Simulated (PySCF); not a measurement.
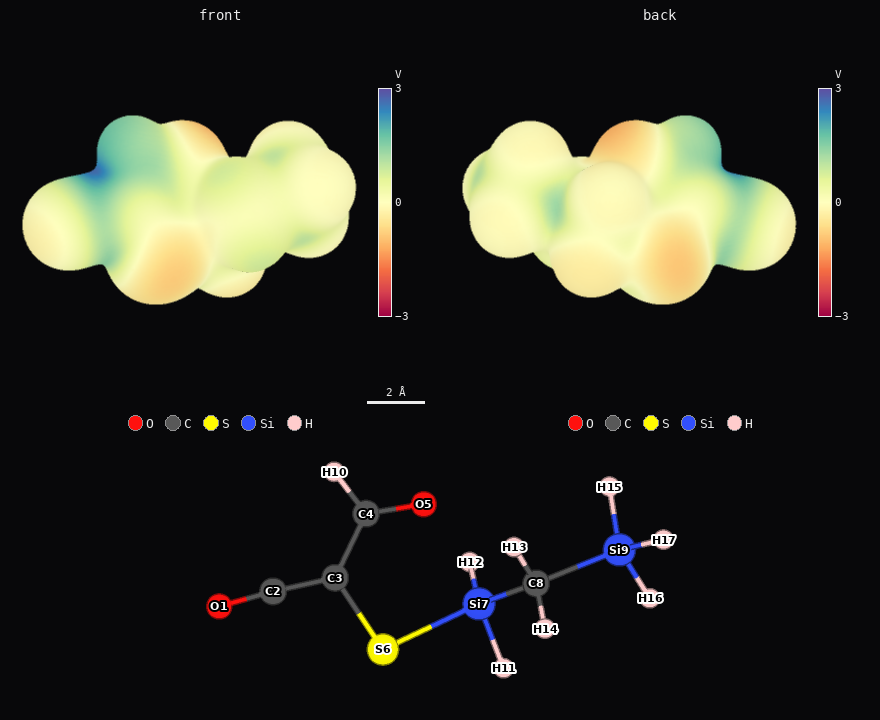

The picture shows: C$_{4}$H$_{8}$O$_{2}$SSi$_{2}$ (SMILES O=C=C(C=O)S[SiH2]C[SiH3]). The molecular electrostatic potential painted on the density surface at 0.002 e/bohr³, seen from the front and from behind; red is negative and blue positive. The bare structure is drawn below in the same view.

Geometry: GFN2-xTB.

The calculation used PBE0/pcSseg-1, SCF density, gas phase, non-relativistic in PySCF 2.14.0.

| atom | x (Å) | y (Å) | z (Å) |
| --- | --- | --- | --- |
| O | -4.7322 | -1.6694 | 0.7023 |
| C | -3.7165 | -1.2047 | 0.4152 |
| C | -2.5287 | -0.7405 | 0.1016 |
| C | -2.2065 | 0.5961 | -0.2775 |
| O | -1.0838 | 0.9619 | -0.5698 |
| S | -1.2266 | -1.9716 | 0.1543 |
| Si | 0.5182 | -0.8245 | -0.5694 |
| C | 1.3355 | 0.2627 | 0.7434 |
| Si | 2.8858 | 1.1187 | 0.0661 |
| H | -3.0493 | 1.3017 | -0.2920 |
| H | 1.3447 | -2.0469 | -0.6303 |
| H | 0.3195 | -0.4388 | -1.9581 |
| H | 0.6541 | 1.0212 | 1.1237 |
| H | 1.6191 | -0.3609 | 1.5916 |
| H | 2.5163 | 2.0351 | -1.0100 |
| H | 3.8077 | 0.1072 | -0.4506 |
| H | 3.5356 | 1.8647 | 1.1487 |

Which sites attract a positive test charge, and which a negative one?

A positive charge is drawn to the negative regions and a negative charge to the positive ones. The most negative region (about −1.1 V, or −25 kcal/mol for a unit charge) lies over O5, the most positive (about +2.4 V, or +55 kcal/mol for a unit charge) over C2. O5 is a likely acceptor of a hydrogen bond.

The PBE0/pcSseg-1 NMR shielding run behind this (17 atoms in its input) took 62 s on one thread of Arm Neoverse V1, with a peak memory of 0.96 GiB. The host was shared with other jobs, which can slow a run.
